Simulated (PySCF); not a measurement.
## Property calculation, with input and output: AlH$_{2}$SF

System: AlH$_{2}$SF, SMILES [F][AlH][SH].
Method: CAM-B3LYP/pcseg-1, RKS (PySCF 2.14.0).

The geometry comes from this level: PBE0-D4/def2-TZVP.

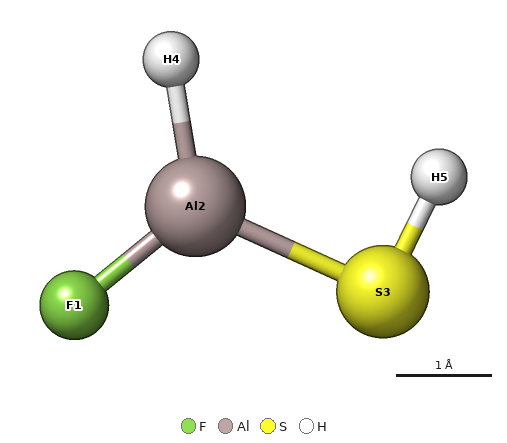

**Figure 1.** The input geometry (ball-and-stick view, seen on its broad side; atoms are numbered from 1 in the order of the input). Sticks mark near contacts. Bond lengths as drawn: Al–F 1.65 Å, Al–H 1.57 Å, Al–S 2.17 Å and H–S 1.35 Å.

**Input file (input.py)**
```python
import numpy
from pyscf import gto, scf, dft, lo

mol = gto.M(
    atom=[
    ('F', (-1.203500, -1.535800, 0.877500)),
    ('Al', (-0.513900, -0.309100, 0.024800)),
    ('S', (1.536100, 0.182600, 0.533500)),
    ('H', (-1.341100, 0.430400, -1.085200)),
    ('H', (1.572300, 1.158200, -0.392100)),
],
    max_memory=1860,
    verbose=3,
    spin=0,
    basis='pcseg-1',
)

mf = dft.RKS(mol)
mf.xc = 'cam-b3lyp'
mf.conv_tol = 1e-10
mf.grids.level = 4
mf.kernel()
if not mf.converged:
    mf = mf.newton().run(mf.mo_coeff, mf.mo_occ)

e_tot = mf.e_tot
print(f'total energy: {e_tot:.8f} hartree')
mf.analyze()
quad = mf.quad_moment()
occ = mf.mo_coeff[:, mf.mo_occ > 0]
iaos = lo.vec_lowdin(lo.iao.iao(mol, occ), mf.get_ovlp())
c = iaos.T @ mf.get_ovlp() @ occ
pop_iao, q_iao = scf.hf.mulliken_pop(lo.iao.reference_mol(mol), (c * mf.mo_occ[mf.mo_occ > 0]) @ c.T, numpy.eye(c.shape[0]), verbose=0)
print('IAO charges', numpy.round(q_iao, 4))
```

Hardware: 1 thread of Arm Neoverse V1, 24 GiB of memory available, shared host.

Launch command:
```bash
OMP_NUM_THREADS=1 python input.py
```

**Log**
```
converged SCF energy = -741.725447090262
total energy: -741.72544709 hartree
**** MO energy ****
MO #1   energy= -88.9193780809959  occ= 2
MO #2   energy= -56.1439754906571  occ= 2
MO #3   energy= -24.7180968771621  occ= 2
MO #4   energy= -8.0095903152859   occ= 2
MO #5   energy= -5.97847770115362  occ= 2
MO #6   energy= -5.97426227779883  occ= 2
MO #7   energy= -5.97099658272926  occ= 2
MO #8   energy= -4.25730221573865  occ= 2
MO #9   energy= -2.81654882862455  occ= 2
MO #10  energy= -2.81247034572491  occ= 2
MO #11  energy= -2.8096209956022   occ= 2
MO #12  energy= -1.23748811594171  occ= 2
MO #13  energy= -0.817261217250838 occ= 2
MO #14  energy= -0.549651198579082 occ= 2
MO #15  energy= -0.500497712975779 occ= 2
MO #16  energy= -0.489268855643159 occ= 2
MO #17  energy= -0.474427948382901 occ= 2
MO #18  energy= -0.452057666792572 occ= 2
MO #19  energy= -0.379160615195634 occ= 2
MO #20  energy= -0.34569449726247  occ= 2
MO #21  energy= -0.00520904198370875 occ= 0
MO #22  energy= 0.0227479690979209 occ= 0
MO #23  energy= 0.0494731428204562 occ= 0
MO #24  energy= 0.0615331538944184 occ= 0
MO #25  energy= 0.100837721591272  occ= 0
MO #26  energy= 0.1663142341596    occ= 0
MO #27  energy= 0.18076323111856   occ= 0
MO #28  energy= 0.220722943258159  occ= 0
MO #29  energy= 0.255950768485619  occ= 0
MO #30  energy= 0.318187420533928  occ= 0
MO #31  energy= 0.356558655744431  occ= 0
MO #32  energy= 0.370165083438978  occ= 0
MO #33  energy= 0.501305736530089  occ= 0
MO #34  energy= 0.526790053577429  occ= 0
MO #35  energy= 0.539694670072093  occ= 0
MO #36  energy= 0.578542865952866  occ= 0
MO #37  energy= 0.619895579856055  occ= 0
MO #38  energy= 0.687004727303028  occ= 0
MO #39  energy= 0.706720266950645  occ= 0
MO #40  energy= 0.732745157706766  occ= 0
MO #41  energy= 0.844392421526421  occ= 0
MO #42  energy= 0.873836036506595  occ= 0
MO #43  energy= 0.974652602878318  occ= 0
MO #44  energy= 1.04913130167346   occ= 0
MO #45  energy= 1.17201158339798   occ= 0
MO #46  energy= 1.18060839355968   occ= 0
MO #47  energy= 1.22365923314668   occ= 0
MO #48  energy= 1.242417971789     occ= 0
MO #49  energy= 1.95784176228738   occ= 0
MO #50  energy= 1.96159080832371   occ= 0
MO #51  energy= 1.96598125095511   occ= 0
MO #52  energy= 1.97058911767072   occ= 0
MO #53  energy= 2.0676602205653    occ= 0
MO #54  energy= 2.40320307122026   occ= 0
MO #55  energy= 2.53627210523575   occ= 0
MO #56  energy= 2.54502048486722   occ= 0
MO #57  energy= 2.59581078812946   occ= 0
MO #58  energy= 2.63344880633491   occ= 0
MO #59  energy= 2.67878294161575   occ= 0
MO #60  energy= 3.01177849231288   occ= 0
 ** Mulliken atomic charges  **
charge of    0F =     -0.51601
charge of    1Al =      0.86245
charge of    2S =     -0.31555
charge of    3H =     -0.13784
charge of    4H =      0.10694
Dipole moment(X, Y, Z, Debye): -0.15008,  1.65044, -1.66535
Traceless quadrupole moment (Debye*A):

IAO charges [-0.562   1.0174 -0.3492 -0.2084  0.1021]
```

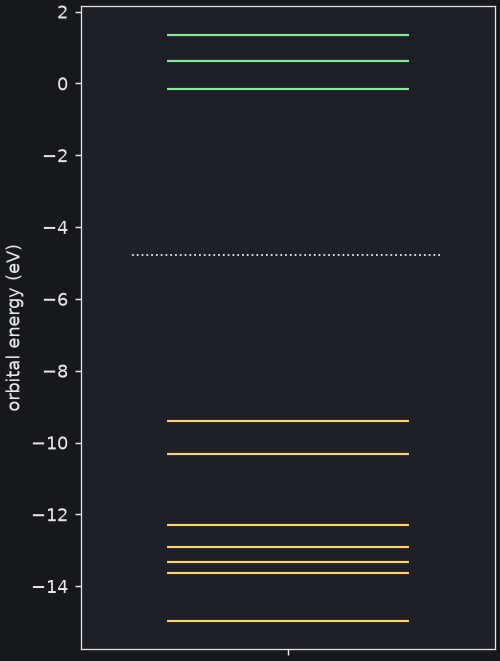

**Figure 2.** Orbital energies near the frontier; the dotted line parts filled from empty levels, and levels within 0.02 eV of each other stand side by side. Highest filled −9.41 eV, lowest empty −0.14 eV, 9.27 eV apart.

**Key numbers**

| quantity | value |
| --- | --- |
| outcome | converged |
| total energy | −741.725447 hartree |
| basis functions | 60 |
| HOMO | −9.41 eV |
| LUMO | −0.14 eV |
| dipole moment | 2.35 D |
| wall time | 9.9 s |
| peak memory | 0.31 GiB |
